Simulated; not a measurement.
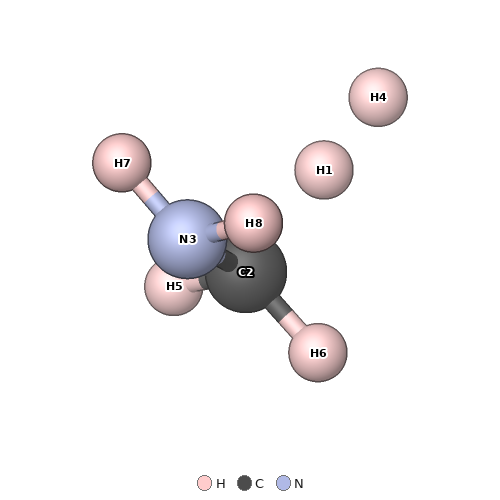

The system is the reacting system CH₆N (fragments CH₅N + H where the first distance is long, H₂ + CH₄N where the second is long), spin multiplicity 2; the picture shows the reference structure. First axis: distance H1–H4 (bond that forms). Second axis: distance H1–C2 (bond that breaks). Relaxed at each point: all other coordinates. Grid: 12 × 12 points. Points are written as (first, second). All energies are given in kJ/mol relative to a guessed transition structure relaxed with its forming and breaking bonds held. Level of theory: UKS PBE-D4/def2-TZVP.

Its coordinates:

```xyz
8

H    -0.7827   -0.9468   -0.1271
C    -0.1504    0.2566   -0.4634
N     0.8222    0.6530    0.4755
H    -1.2126   -1.7900    0.1267
H     0.2683    0.0141   -1.4465
H    -1.0038    0.9414   -0.5203
H     1.6103    0.0126    0.5546
H     0.4487    0.8592    1.4005
```

Range: distance H1–H4 (bond that forms) from 0.666 to 2.166 Å; distance H1–C2 (bond that breaks) from 0.963 to 2.463 Å.

> Predict the map.

The lowest grid point is at (0.741 Å, 2.463 Å), −37 kJ/mol from a guessed transition structure relaxed with its forming and breaking bonds held. It lies in a valley that leaves the map towards separated partners. Some other grid points that lie below all their computed neighbours, which need not make them true minima: (1.369 Å, 1.141 Å) (44 kJ/mol higher). The energy also falls towards the edge at (2.166 Å, 1.141 Å) (47 kJ/mol above the lowest), where a further well may lie outside the range. The highest grid point, (2.166 Å, 2.463 Å), lies 348 kJ/mol above the lowest.

```csv
"second ↓, first →",0.666,0.741,0.844,0.962,1.090,1.226,1.369,1.519,1.673,1.833,1.998,2.166
2.463,−20,−37,−29,4,51,104,157,205,245,275,297,311
2.295,−18,−35,−28,2,47,98,149,194,231,259,278,291
2.130,−13,−32,−27,1,43,91,138,180,213,238,254,265
1.970,−6,−27,−25,−1,38,82,125,162,191,212,226,234
1.816,4,−19,−21,−1,33,71,108,139,163,180,191,198
1.666,20,−8,−15,−2,25,56,86,111,130,143,151,156
1.523,40,8,−7,−2,16,39,61,79,93,102,108,112
1.387,67,28,4,0,8,21,35,47,56,62,66,68
1.259,104,56,22,6,4,8,14,20,25,28,29,30
1.141,153,97,52,25,13,8,7,8,9,10,10,10
1.038,219,156,101,65,44,32,26,22,20,19,18,17
0.963,292,223,162,119,92,76,65,59,55,52,50,49
```

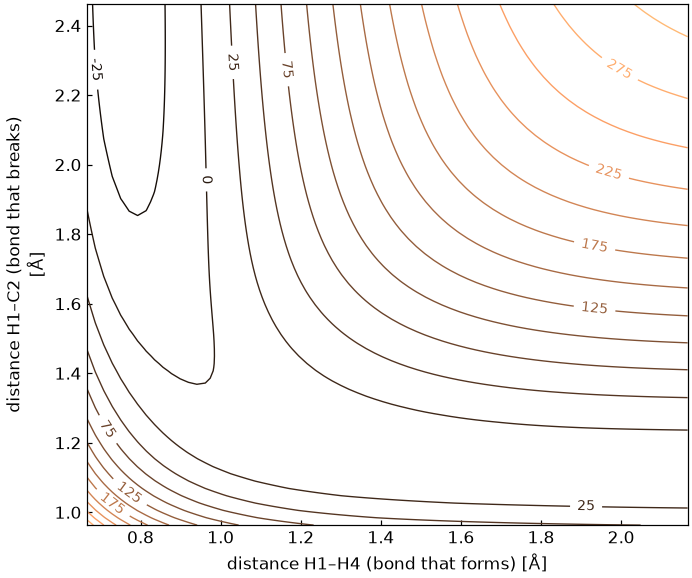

In the figure: contour lines labelled in kJ/mol. Between grid points the surface is interpolated.

Each point was launched as `dft run input.yaml --threads 1 --pin off --max-ram 2560MiB --backend cpu --events-out ev --progress --plain --runs-dir out`. Time for the 144 points that were run: 37 min on 1 thread of Arm Neoverse V1, on a shared host.
